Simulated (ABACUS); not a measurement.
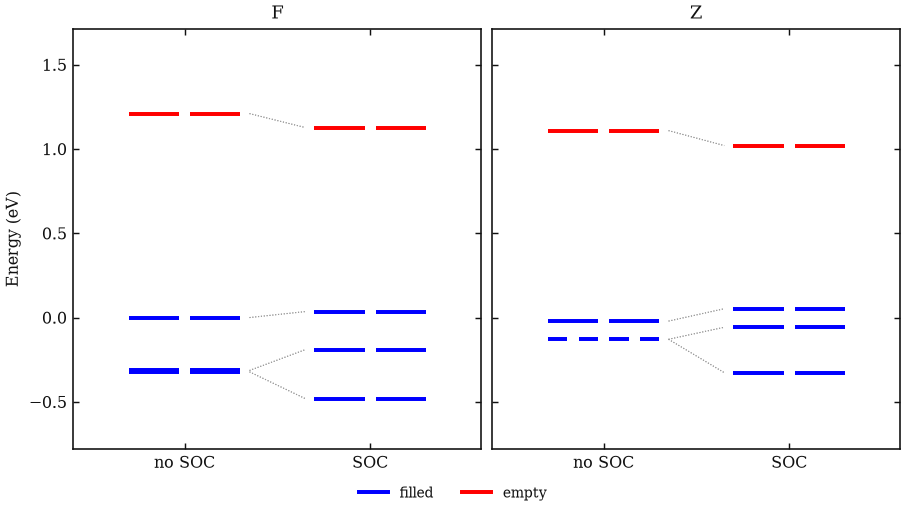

Levels at F and Z, each bar one state with spin counted. Zero is the valence top without spin-orbit coupling, and the two sets are aligned on the mean of the six top valence states at F. In reduced coordinates of the cell that was run, F is (0.5, −0.5, 0) and Z is (0.5, −0.5, 0.5).

System: Ta3AsAu2O13, space group R3m, 19 atoms in the primitive cell; a = 10.485 Å, c = 12.428 Å (hexagonal axes). Run without spin-orbit coupling: PBE, PseudoDojo NC FR 0.4 PBE standard, DZP LCAO (the cutoffs set its grid) basis, 2×2×2 k mesh, Fermi-Dirac smearing of 0.05 eV (ABACUS 3.10.1). Run with it: PBE, PseudoDojo NC FR 0.4 PBE standard, DZP LCAO (the cutoffs set its grid) basis, 2×2×2 k mesh, Fermi-Dirac smearing of 0.05 eV (ABACUS). Neither carries moments.

Q: What happens to the direct gaps?

A: The vertical gap goes from 1.21 to 1.09 eV at F and from 1.13 to 0.97 eV at Z.

Q: And the smallest gap over all k points computed?

A: It narrows from 1.11 eV (valence top at F, conduction bottom at Z) to 0.96 eV (valence top at Γ, conduction bottom at Z).

The k mesh is coarse, so the values aren't converged. The atomic orbitals were generated for these runs and aren't a published set. The basis of atomic orbitals isn't converged, which shifts gaps and empty levels. LDA, GGA and most meta-GGA functionals understate gaps. The cell was built by a generator and needn't be a form met in nature.

Wall-clock times with 19 atoms in the input: PBE band structure, 68 s; PBE band structure with spin-orbit coupling, 2.4 min. They ran on 8 MPI ranks of Intel Xeon Platinum 8259CL (Skylake/Cascade Lake). The times give a sense of scale, and aren't a controlled comparison. The hosts were shared, so the times are rough.
